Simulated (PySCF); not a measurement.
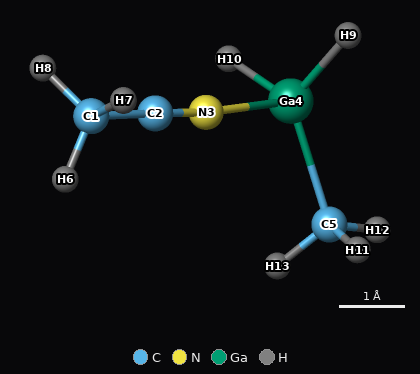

Fig. 1: The starting structure (ball-and-stick view, seen at a tilt; atoms are numbered from 1 in the order of the input). Sticks mark near contacts. Bond lengths as drawn: C–C 1.46 Å, C–Ga 2.03 Å, C–H 1.07 to 1.10 Å, C–N 1.16 Å, Ga–H 1.53 to 1.56 Å and Ga–N 1.96 Å.

# Geometry relaxation of C$_{3}$H$_{8}$GaN

- system: C$_{3}$H$_{8}$GaN, SMILES CC#[N+][GaH2-][CH3]
- method: PBE0-D3(BJ)/def2-SVP geometry optimisation, gas phase (PySCF 2.14.0)

It belongs to a series of runs on one base structure; here: H on Ga replaced by CH3.

**Output**
```
step   0  E = -2097.87483199  max force = 0.045949
step   1  E = -2097.88320547  max force = 0.010793
step   2  E = -2097.88373808  max force = 0.002126
step   3  E = -2097.88379936  max force = 0.000923
step   4  E = -2097.88382122  max force = 0.000467
step   5  E = -2097.88382510  max force = 0.000280
optimisation converged
```

**Trajectory as extended XYZ (Å, eV, eV/Å), 6 frames, from step=0 to step=5**
```
13
Properties=species:S:1:pos:R:3:forces:R:3 step=0 energy=-57086.08188
C     2.8581   -0.7426    0.0445   -0.6621   1.5702  -0.2036
C     1.5193   -0.2005    0.2266   -0.9352   0.2602   0.1212
N     0.4443    0.2157    0.3651    2.3628  -1.0025  -0.4204
Ga   -1.3136    1.0191    0.6949   -1.5249  -0.3623  -0.1406
C    -2.5184   -0.0879   -0.5141    0.3383   0.7536   0.9108
H     2.7709   -1.7434   -0.3102    0.0835  -1.2134  -0.3429
H     3.3766   -0.1181   -0.6991    0.0572  -0.1184  -0.0200
H     3.3954   -0.6819    0.9804    0.3482  -0.1382   0.5545
H    -0.9193    2.4531    0.3272    0.0565   0.7944  -0.3554
H    -1.3145    0.7717    2.2325   -0.1765  -0.1630   0.4598
H    -2.2219    0.0032   -1.5447    0.2581   0.1052  -0.8681
H    -3.5585    0.2297   -0.4415   -0.3530   0.2744   0.0554
H    -2.5125   -1.1348   -0.2506    0.1470  -0.7603   0.2493
13
Properties=species:S:1:pos:R:3:forces:R:3 step=1 energy=-57086.30973
C     2.9112   -0.7802    0.0037   -0.0850  -0.0599  -0.0325
C     1.5849   -0.2386    0.2113    0.4262  -0.1673  -0.0519
N     0.5362    0.1968    0.3829   -0.5550   0.2506   0.0859
Ga   -1.4279    1.0816    0.7416   -0.0119   0.1312   0.1218
C    -2.5225   -0.0535   -0.4868    0.1109  -0.0194   0.0078
H     2.8329   -1.8194   -0.3570    0.0659   0.1008   0.0793
H     3.4402   -0.1764   -0.7450    0.0370   0.0096  -0.0522
H     3.4731   -0.7473    0.9482    0.0034  -0.0730  -0.0134
H    -1.0593    2.5898    0.3274   -0.0486  -0.3034  -0.0153
H    -1.4813    0.8178    2.3241    0.0045  -0.0374  -0.2756
H    -2.2003    0.0367   -1.5392   -0.0027   0.0294   0.0973
H    -3.5816    0.2483   -0.4448    0.0024   0.0671   0.0240
H    -2.4887   -1.1217   -0.2118    0.0530   0.0715   0.0248
13
Properties=species:S:1:pos:R:3:forces:R:3 step=2 energy=-57086.32422
C     2.9043   -0.7787    0.0013   -0.0325   0.0394  -0.0255
C     1.5779   -0.2366    0.2124   -0.0100   0.0005   0.0082
N     0.5253    0.1993    0.3856   -0.0223   0.0299   0.0072
Ga   -1.4339    1.0762    0.7440    0.0745   0.1093   0.0837
C    -2.5117   -0.0462   -0.4787   -0.0305  -0.0859  -0.0403
H     2.8323   -1.8170   -0.3525    0.0091  -0.0025   0.0159
H     3.4350   -0.1783   -0.7518   -0.0036  -0.0068  -0.0009
H     3.4704   -0.7512    0.9431    0.0006  -0.0234   0.0056
H    -1.0723    2.5591    0.3075    0.0112  -0.0498  -0.0303
H    -1.4860    0.8055    2.3063   -0.0029  -0.0461  -0.0391
H    -2.1832    0.0511   -1.5258   -0.0031   0.0115   0.0142
H    -3.5694    0.2623   -0.4359    0.0078   0.0116   0.0024
H    -2.4718   -1.1117   -0.2010    0.0017   0.0124  -0.0010
13
Properties=species:S:1:pos:R:3:forces:R:3 step=3 energy=-57086.32589
C     2.8984   -0.7773   -0.0010    0.0012   0.0233  -0.0082
C     1.5746   -0.2322    0.2140   -0.0282   0.0039   0.0041
N     0.5231    0.2054    0.3888    0.0011   0.0159   0.0054
Ga   -1.4312    1.0796    0.7473    0.0475   0.0239   0.0137
C    -2.5088   -0.0473   -0.4767   -0.0149  -0.0266  -0.0014
H     2.8241   -1.8156   -0.3532   -0.0034  -0.0131  -0.0014
H     3.4297   -0.1790   -0.7552   -0.0037  -0.0044   0.0027
H     3.4668   -0.7552    0.9397    0.0001  -0.0051   0.0026
H    -1.0643    2.5539    0.3019    0.0088   0.0074  -0.0261
H    -1.4824    0.7982    2.3039   -0.0092  -0.0310   0.0132
H    -2.1794    0.0523   -1.5226    0.0014   0.0061  -0.0059
H    -3.5657    0.2633   -0.4339    0.0005   0.0004  -0.0002
H    -2.4680   -1.1120   -0.1985   -0.0013  -0.0007   0.0016
13
Properties=species:S:1:pos:R:3:forces:R:3 step=4 energy=-57086.32648
C     2.8928   -0.7777   -0.0046    0.0105  -0.0032   0.0041
C     1.5720   -0.2281    0.2150   -0.0127  -0.0030  -0.0037
N     0.5222    0.2121    0.3923   -0.0015   0.0134   0.0081
Ga   -1.4276    1.0832    0.7510    0.0240  -0.0144  -0.0127
C    -2.5050   -0.0475   -0.4738   -0.0017   0.0090   0.0118
H     2.8131   -1.8160   -0.3562   -0.0052  -0.0037  -0.0059
H     3.4246   -0.1816   -0.7598   -0.0012  -0.0005   0.0000
H     3.4640   -0.7604    0.9347   -0.0008   0.0036  -0.0012
H    -1.0584    2.5537    0.2956    0.0001   0.0140  -0.0056
H    -1.4806    0.7911    2.3059   -0.0081  -0.0062   0.0105
H    -2.1751    0.0539   -1.5194    0.0002  -0.0006  -0.0053
H    -3.5619    0.2631   -0.4311   -0.0021  -0.0045  -0.0008
H    -2.4630   -1.1119   -0.1951   -0.0014  -0.0038   0.0006
13
Properties=species:S:1:pos:R:3:forces:R:3 step=5 energy=-57086.32659
C     2.8901   -0.7796   -0.0075    0.0049  -0.0069   0.0043
C     1.5712   -0.2263    0.2149   -0.0049  -0.0062  -0.0059
N     0.5227    0.2161    0.3940   -0.0014   0.0124   0.0085
Ga   -1.4253    1.0856    0.7527    0.0132  -0.0144  -0.0114
C    -2.5026   -0.0469   -0.4714    0.0015   0.0115   0.0064
H     2.8061   -1.8175   -0.3600   -0.0023   0.0010  -0.0037
H     3.4222   -0.1845   -0.7633   -0.0003   0.0000  -0.0014
H     3.4630   -0.7647    0.9307   -0.0004   0.0023  -0.0016
H    -1.0572    2.5565    0.2954   -0.0033   0.0043   0.0024
H    -1.4810    0.7898    2.3074   -0.0045   0.0027   0.0033
H    -2.1732    0.0546   -1.5174   -0.0015  -0.0024  -0.0017
H    -3.5600    0.2620   -0.4287   -0.0013  -0.0028   0.0004
H    -2.4592   -1.1112   -0.1924    0.0003  -0.0016   0.0005
```

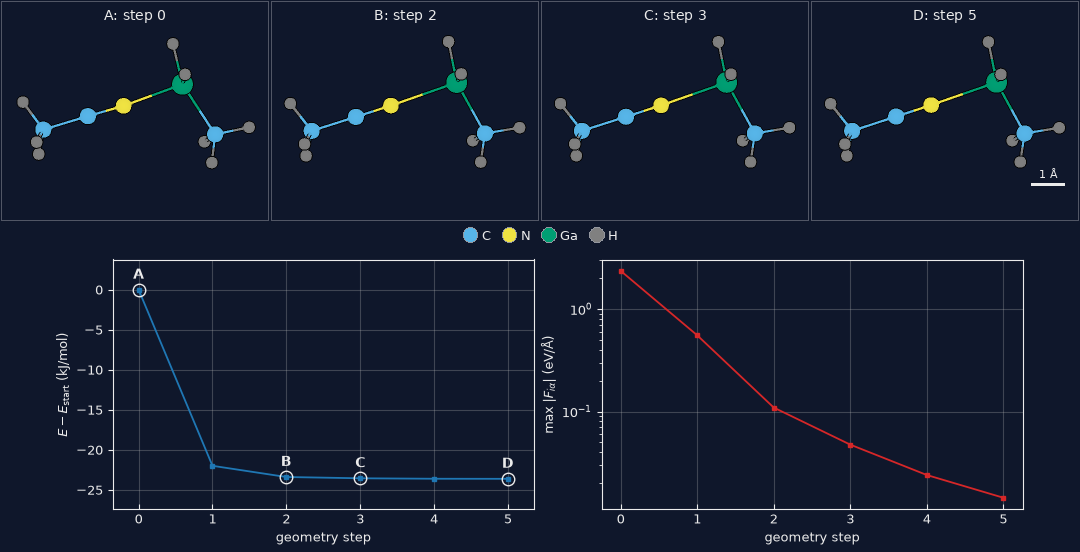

Fig. 2: Frames of the relaxation (ball-and-stick view, seen at a tilt) above the curves, on which the letters mark them (steps are counted from 0).

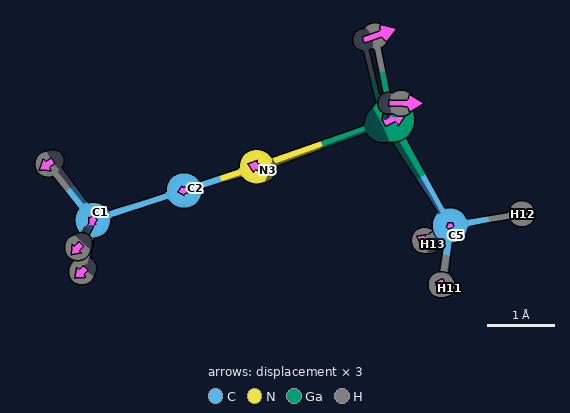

Fig. 3: Start (faint) and end (solid) with the displacements as pink arrows, magnified 3 times (ball-and-stick view, seen at a tilt). The two geometries are laid on each other by the best rigid fit. The largest move after the best rigid fit is that of H10, 0.20 Å. By element the largest moves are H 0.20 Å, Ga 0.14 Å, N 0.08 Å, C 0.05 Å. Among the contacts that change: N3–Ga4 1.961 → 2.163 Å, Ga4–H9 1.532 → 1.584 Å, Ga4–C5 2.034 → 1.985 Å, C1–H6 1.065 → 1.099 Å. Among the angles that change: H9–Ga4–H10 112.7° → 117.7°, H6–C1–H8 112.4° → 109.0°, C2–N3–Ga4 175.6° → 178.7°. Over 5 geometry steps the energy falls by 23.6 kJ/mol. Largest force component: 2.4 eV/Å at the start, 0.014 eV/Å at the end. (Atoms are counted from 1 in the order of the input.)

This output came from the following input.

**The input**
```
{"job": {"xc": "PBE0", "basis": "def2-SVP", "d3": "d3bj", "grid": 1, "shake": 0.01, "kind": "geom"}, "charge": 0, "multiplicity": 1}
C      2.858060    -0.742620     0.044520
C      1.519280    -0.200520     0.226570
N      0.444320     0.215750     0.365120
Ga    -1.313560     1.019050     0.694940
C     -2.518410    -0.087910    -0.514070
H      2.770870    -1.743430    -0.310180
H      3.376590    -0.118060    -0.699110
H      3.395360    -0.681910     0.980390
H     -0.919300     2.453060     0.327180
H     -1.314520     0.771680     2.232450
H     -2.221870     0.003150    -1.544660
H     -3.558450     0.229690    -0.441500
H     -2.512540    -1.134820    -0.250570
```

The first line tells a small driver script what to run in PySCF; the rest is the geometry in Å.

Launch command:
```bash
OMP_NUM_THREADS=1 python <driver script> task.json out
```

**Summary**

```json
{"quantity": "outcome", "value": "converged"}
{"quantity": "total energy", "value": "−2097.883825 hartree"}
{"quantity": "dipole moment", "value": "7.39 D"}
{"quantity": "point group", "value": "C1"}
{"quantity": "hardware", "value": "1 CPU thread, shared host"}
{"quantity": "wall time", "value": "41 s"}
{"quantity": "peak memory", "value": "0.53 GiB"}
```

Hardware: one thread of Arm Neoverse V2. The machine was shared with other jobs.
